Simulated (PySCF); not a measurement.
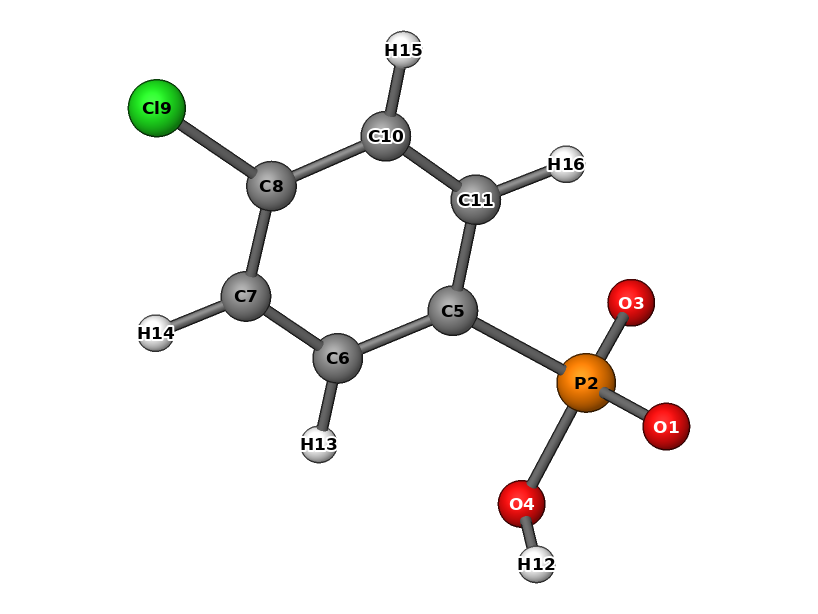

The questions are on ESP-fitted charges. Charge −1, singlet. Computed geometry: GFN2-xTB optimisation. No frequency run is at hand to confirm it as a minimum. Level of theory: PBE0/pcSseg-1, gas phase (PySCF 2.14.0).

List the ESP-fitted charges.

| atom | value (e) |
| --- | --- |
| O1 | −0.80 |
| P2 | 1.15 |
| O3 | −0.75 |
| O4 | −0.70 |
| C5 | −0.02 |
| C6 | −0.19 |
| C7 | −0.05 |
| C8 | −0.08 |
| Cl9 | −0.16 |
| C10 | −0.01 |
| C11 | −0.26 |
| H12 | 0.38 |
| H13 | 0.12 |
| H14 | 0.11 |
| H15 | 0.10 |
| H16 | 0.16 |

The geometry is semi-empirical. Around P such bond lengths and angles can be off by a tenth of an ångström or more and by several degrees, and values that hang on the shape move with them.

The PBE0/pcSseg-1 NMR shielding run behind this (16 atoms in its input) needed 2.5 min of wall time on one thread (processor not recorded).
